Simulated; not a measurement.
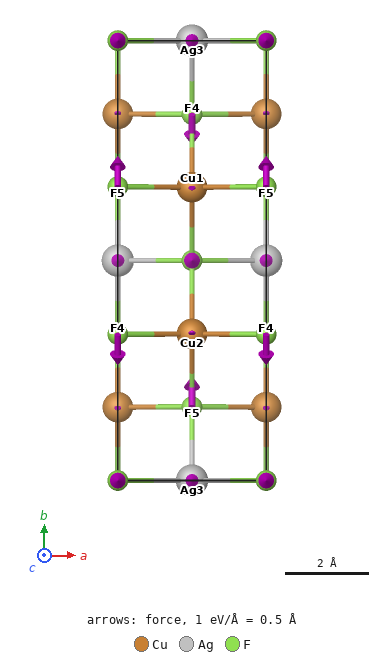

Starting geometry of crystalline Cu2AgF3 (built on the Cu2GeS3-44 type type) with the computed forces as purple arrows. Style: ball-and-stick. Shown: the conventional cell (2 times the calculation's cell), along the c axis. Lengths and directions refer to the drawn axes.

Computed with an electronic-structure code, DFT, PBEsol, plane waves, PAW. Set-up: plane-wave cutoff 420 eV; k-point mesh 8 × 8 × 8; occupations fermi dirac; smearing width 0.03 eV; no spin polarisation; cell and atoms relaxed; force threshold 0.01 eV/Å; at most 120 steps.

### What follows when this structure is relaxed?

It isn't relaxed: the largest force vector, on F atoms, is 1.78 eV/Å. The final displacements follow the starting forces only in part (cosine between the two patterns 0.62). The largest moves relative to the cell, 0.77 Å, are those of F atoms. Largest moves by element: F 0.77 Å, Ag 0.42 Å, Cu 0.41 Å. The volume changes by −22.1 %, with a 3.604 → 2.821 Å (−21.7 %), b 10.687 → 10.523 Å (−1.5 %), c 5.071 → 5.127 Å (+1.1 %). Near-neighbour distances that change, for instance: Ag–Cu 3.476 → 2.670 Å, Ag–Ag 3.604 → 2.821 Å, Ag–F 2.126 → 2.654 Å, Cu–F 2.214 → 1.962 Å. New bonds form: Ag–Cu (3.48 → 2.67 Å). Bond angles that change, for instance: F–Ag–F 105.2° → 71.7°, Ag–F–Ag 105.2° → 71.7°, F–Cu–F 109.9° → 136.9°. The space group stays Imm2 (No. 44). After 15 accepted moves (18 points after the start) the energy has fallen by 1.864 eV per cell of the calculation. Largest force component: 1.5 eV/Å at the start, 0.00013 eV/Å at the end. The pressure goes from −2.49 to 0.00 GPa. The SCF was repeated 3 times at an unchanged geometry on a basis and grid sized afresh for the cell, which shifted the energy by 17.7 meV per cell of the calculation at most.

Run time: a run of the PBEsol relaxation behind this (6 atoms in its input) took 3.8 min on 2 threads of AMD EPYC 7R13 (Zen 3), with a peak memory of 0.75 GiB. Command: `dft run input.yaml --threads 2 --pin off --max-ram 29491MiB --backend cpu --events-out ev --progress --plain --runs-dir out`. The host was shared, so the time is rough. The program was a development build.
